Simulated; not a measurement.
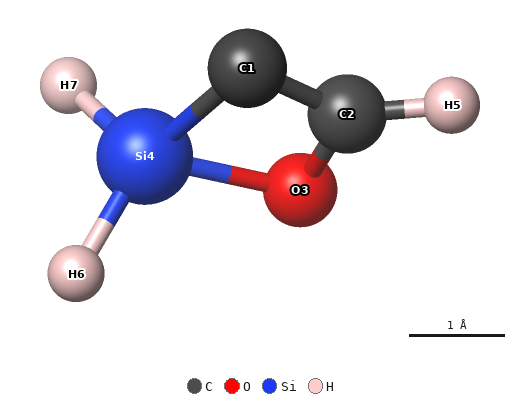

Fig. 1: The starting structure (ball-and-stick view, seen at a tilt; atoms are numbered from 1 in the order of the input). Bond lengths as drawn: C–C 1.35 Å, C–H 1.10 Å, C–O 1.42 Å, C–Si 1.86 Å, H–Si 1.50 Å and O–Si 1.77 Å.

C$_{2}$H$_{3}$OSi: geometry relaxation

System: C$_{2}$H$_{3}$OSi, multiplicity 2, SMILES [C]1=CO[SiH2]1.
Method: UKS SPW92 (LDA)/def2-SVP.

Figures and captions count atoms from 1; the log counts them from 0 in places.

### What the program printed
```
The last accepted step is kept in [file] (removed where the run ends without a failure and the disk answers)
Engine: dft, x86_64-unknown-linux-gnu
Functional definition: SPW92
  exchange = slater_x
  correlation = pw_c
829 factors; their error is unknown
mean field evaluation 1: about -11967.0811 eV, gradient 3.3e1 eV
mean field evaluation 2: about -11954.5944 eV, gradient 6.2e1 eV
mean field evaluation 4: about -11972.1006 eV, gradient 9.1e0 eV
mean field evaluation 8: about -11972.5216 eV, gradient 2.5e-1 eV
mean field evaluation 16: about -11972.4657 eV, gradient 1.1e-4 eV
mean field -11972.46567013 eV, -439.9799981486 hartree, gradient 1.6e-5 eV, S^2 0.758476; 1 other end points of the search recorded, 0 dependent functions left out
the calculation of the forces begins
reference -11972.46569676 eV, -439.9799991273 hartree; 19, 18 occupied and 56, 57 virtual orbitals, 829 factors
relax step   1: F+E_penalty+E_count = -11972.46567013 eV  Δ(F+E_penalty+E_count) = +0.000e0 eV  max|allowed force component| = 5.529e-1 eV/Å  Δτ_max = 0.0000 Å  (49 SCF iters, accepted)
these checks for a lower state are left out or cut short: starts, cluster_reference, orbital_swaps, neighbouring_geometries, increment
829 factors; their error is unknown
mean field -11972.47694252 eV, -439.9804124012 hartree, gradient 8.9e-6 eV, S^2 0.758265; 0 other end points of the search recorded, 0 dependent functions left out
the calculation of the forces begins
reference -11972.47696912 eV, -439.9804133788 hartree; 19, 18 occupied and 56, 57 virtual orbitals, 829 factors
relax step   2: F+E_penalty+E_count = -11972.47694252 eV  Δ(F+E_penalty+E_count) = -1.127e-2 eV  max|allowed force component| = 2.837e-1 eV/Å  Δτ_max = 0.0096 Å  (34 SCF iters, accepted)
these checks for a lower state are left out or cut short: starts, cluster_reference, orbital_swaps, neighbouring_geometries, increment
829 factors; their error is unknown
mean field evaluation 32: about -11972.5343 eV, gradient 6.9e-1 eV
mean field -11972.48074169 eV, -439.9805520181 hartree, gradient 8.8e-6 eV, S^2 0.758209; 0 other end points of the search recorded, 0 dependent functions left out
the calculation of the forces begins
reference -11972.48076826 eV, -439.9805529946 hartree; 19, 18 occupied and 56, 57 virtual orbitals, 829 factors
relax step   3: F+E_penalty+E_count = -11972.48074169 eV  Δ(F+E_penalty+E_count) = -3.799e-3 eV  max|allowed force component| = 5.840e-2 eV/Å  Δτ_max = 0.0085 Å  (35 SCF iters, accepted)
these checks for a lower state are left out or cut short: starts, cluster_reference, orbital_swaps, neighbouring_geometries, increment
829 factors; their error is unknown
mean field -11972.48082632 eV, -439.9805551282 hartree, gradient 1.8e-5 eV, S^2 0.758234; 0 other end points of the search recorded, 0 dependent functions left out
the calculation of the forces begins
reference -11972.48085289 eV, -439.9805561047 hartree; 19, 18 occupied and 56, 57 virtual orbitals, 829 factors
relax step   4: F+E_penalty+E_count = -11972.48082632 eV  Δ(F+E_penalty+E_count) = -8.463e-5 eV  max|allowed force component| = 2.280e-2 eV/Å  Δτ_max = 0.0010 Å  (26 SCF iters, accepted)
these checks for a lower state are left out or cut short: starts, cluster_reference, orbital_swaps, neighbouring_geometries, increment
829 factors; their error is unknown
mean field -11972.48085455 eV, -439.9805561657 hartree, gradient 7.3e-6 eV, S^2 0.758244; 0 other end points of the search recorded, 0 dependent functions left out
the calculation of the forces begins
reference -11972.48088112 eV, -439.9805571422 hartree; 19, 18 occupied and 56, 57 virtual orbitals, 829 factors
relax step   5: F+E_penalty+E_count = -11972.48085455 eV  Δ(F+E_penalty+E_count) = -2.823e-5 eV  max|allowed force component| = 2.998e-3 eV/Å  Δτ_max = 0.0016 Å  (26 SCF iters, accepted)
829 factors; their error is unknown
mean field evaluation 64: about -11972.4809 eV, gradient 6.6e-3 eV
```

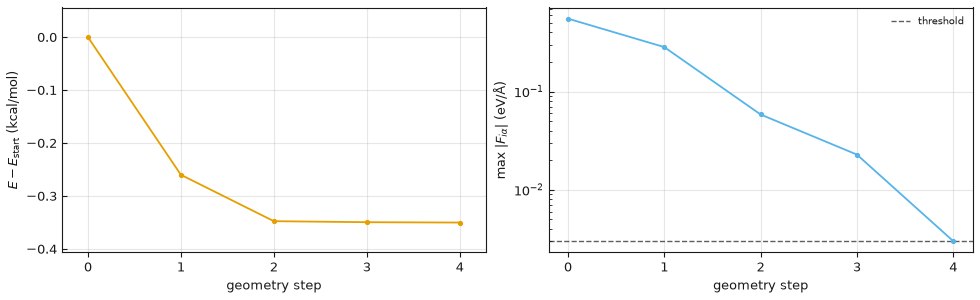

Fig. 2: Progress of the relaxation, step by step (the first geometry is step 0 here and step 1 in the log).

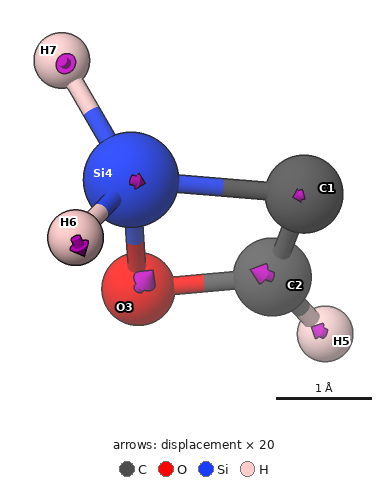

Fig. 3: The starting structure with the displacements as pink arrows, magnified 20 times (ball-and-stick view, seen at a tilt). The two geometries are laid on each other by the best rigid fit. Over 4 geometry steps the energy falls by 0.35 kcal/mol. The largest force component goes from 0.55 to 0.003 eV/Å. The largest move after the best rigid fit is that of O3, 0.018 Å. By element the largest moves are O 0.018 Å, H 0.014 Å, C 0.014 Å, Si 0.009 Å. Distances before and after: C2–O3 1.415 → 1.395 Å, O3–Si4 1.766 → 1.747 Å, C1–Si4 1.858 → 1.843 Å, C1–C2 1.352 → 1.345 Å. (Atoms are counted from 1 in the order of the input.)

```
mean field -11972.48085455 eV, -439.9805561657 hartree, gradient 7.2e-6 eV, S^2 0.758244; 2 other end points of the search recorded, 0 dependent functions left out
the calculation of the forces begins
reference -11972.48088112 eV, -439.9805571422 hartree; 19, 18 occupied and 56, 57 virtual orbitals, 829 factors
Total energy: -11972.48088112 eV, -439.9805571422 hartree
Atom 0 at     0.621459     0.531191     1.002043 Å, force    -0.000820     0.000222    -0.000333 eV/Å
Atom 1 at     0.847882    -0.727906     0.586748 Å, force    -0.002998     0.002921    -0.002117 eV/Å
Atom 2 at     0.022193    -0.986733    -0.506960 Å, force     0.000844    -0.002602     0.000191 eV/Å
Atom 3 at    -0.611384     0.634977    -0.364192 Å, force     0.000422     0.002931     0.002171 eV/Å
Atom 4 at     1.513373    -1.550151     0.914015 Å, force     0.002452    -0.002892     0.001065 eV/Å
Atom 5 at    -2.078816     0.637237    -0.050656 Å, force     0.000287    -0.000409    -0.000435 eV/Å
Atom 6 at    -0.314707     1.461396    -1.580999 Å, force    -0.000187    -0.000171    -0.000542 eV/Å
Dipole moment:    -0.113804     0.069649    -0.092751 e Å
```

### Trajectory as extended XYZ (Å, eV, eV/Å), 5 frames, from step=1 to step=5
```
7
Properties=species:S:1:pos:R:3:forces:R:3 step=1 energy=-11972.46567
C     0.6251    0.5337    1.0069   -0.1116  -0.4534  -0.3718
C     0.8576   -0.7329    0.5955   -0.4975   0.3933  -0.3652
O     0.0233   -1.0026   -0.5155    0.2004   0.5529   0.5309
Si   -0.6172    0.6371   -0.3702    0.3424  -0.4003   0.1792
H     1.5190   -1.5543    0.9201    0.0691  -0.0782   0.0379
H    -2.0822    0.6485   -0.0557   -0.0311  -0.0210   0.0202
H    -0.3256    1.4705   -1.5810    0.0284   0.0067  -0.0312
7
Properties=species:S:1:pos:R:3:forces:R:3 step=2 energy=-11972.47694
C     0.6223    0.5310    1.0023   -0.0630  -0.0743  -0.1125
C     0.8534   -0.7295    0.5924   -0.2503   0.0598  -0.2574
O     0.0234   -0.9942   -0.5107    0.0889   0.2837   0.2563
Si   -0.6159    0.6374   -0.3686    0.2050  -0.2499   0.1021
H     1.5162   -1.5531    0.9173    0.0264  -0.0166   0.0212
H    -2.0818    0.6415   -0.0504   -0.0068  -0.0027  -0.0022
H    -0.3176    1.4669   -1.5822   -0.0003   0.0000  -0.0075
7
Properties=species:S:1:pos:R:3:forces:R:3 step=3 energy=-11972.48074
C     0.6209    0.5314    1.0012    0.0060   0.0522   0.0359
C     0.8487   -0.7270    0.5885   -0.0178  -0.0584  -0.0550
O     0.0232   -0.9868   -0.5065   -0.0019   0.0112   0.0046
Si   -0.6117    0.6351   -0.3649    0.0098  -0.0175   0.0025
H     1.5126   -1.5517    0.9132    0.0058   0.0128   0.0146
H    -2.0788    0.6370   -0.0501   -0.0005   0.0003  -0.0019
H    -0.3149    1.4620   -1.5813   -0.0014  -0.0005  -0.0007
7
Properties=species:S:1:pos:R:3:forces:R:3 step=4 energy=-11972.48083
C     0.6212    0.5317    1.0018    0.0073   0.0126   0.0129
C     0.8485   -0.7272    0.5874   -0.0129  -0.0228  -0.0205
O     0.0227   -0.9865   -0.5067    0.0026  -0.0009   0.0010
Si   -0.6113    0.6349   -0.3644   -0.0028   0.0032  -0.0010
H     1.5124   -1.5513    0.9135    0.0060   0.0082   0.0084
H    -2.0786    0.6368   -0.0504   -0.0003  -0.0001  -0.0005
H    -0.3150    1.4615   -1.5812    0.0000  -0.0002  -0.0004
7
Properties=species:S:1:pos:R:3:forces:R:3 step=5 energy=-11972.48085
C     0.6215    0.5312    1.0020   -0.0008   0.0002  -0.0003
C     0.8479   -0.7279    0.5867   -0.0030   0.0029  -0.0021
O     0.0222   -0.9867   -0.5070    0.0008  -0.0026   0.0002
Si   -0.6114    0.6350   -0.3642    0.0004   0.0029   0.0022
H     1.5134   -1.5502    0.9140    0.0025  -0.0029   0.0011
H    -2.0788    0.6372   -0.0507    0.0003  -0.0004  -0.0004
H    -0.3147    1.4614   -1.5810   -0.0002  -0.0002  -0.0005
```

This output came from the following input.

### Input file
```yaml
crystal:
  periodic: [false, false, false]
  atoms:
    - { symbol: C, position_ang: [0.625134, 0.533725, 1.006853] }
    - { symbol: C, position_ang: [0.857598, -0.732907, 0.595491] }
    - { symbol: O, position_ang: [0.023254, -1.002572, -0.515534] }
    - { symbol: Si, position_ang: [-0.617168, 0.637122, -0.370219] }
    - { symbol: H, position_ang: [1.519045, -1.554315, 0.920124] }
    - { symbol: H, position_ang: [-2.082242, 0.648456, -0.05568] }
    - { symbol: H, position_ang: [-0.325621, 1.470502, -1.581036] }
magnetization:
  spin_polarized: true
  initial_magnetization: 1
basis:
  gaussian: { orbitals: def2-SVP }
hamiltonian:
  xc: lda
output:
  forces: true
relax:
  f_tol: 0.003
  max_steps: 120
```

Run as:
```bash
dft run input.yaml --threads 1 --pin off --max-ram 2560MiB --backend cpu --events-out ev --progress --plain --runs-dir out
```

### Key numbers

| quantity | value |
| --- | --- |
| outcome | converged |
| total energy | −11972.4809 eV |
| mean-field energy | −11972.4809 eV |
| ⟨S²⟩ | 0.758 |
| largest force (length of the vector) at the end | 0.005 eV/Å |
| hardware | 1 thread of Intel Xeon (Granite Rapids), 64 GiB of memory available, shared host |
| wall time | 5.4 s |
| peak memory | 0.16 GiB |
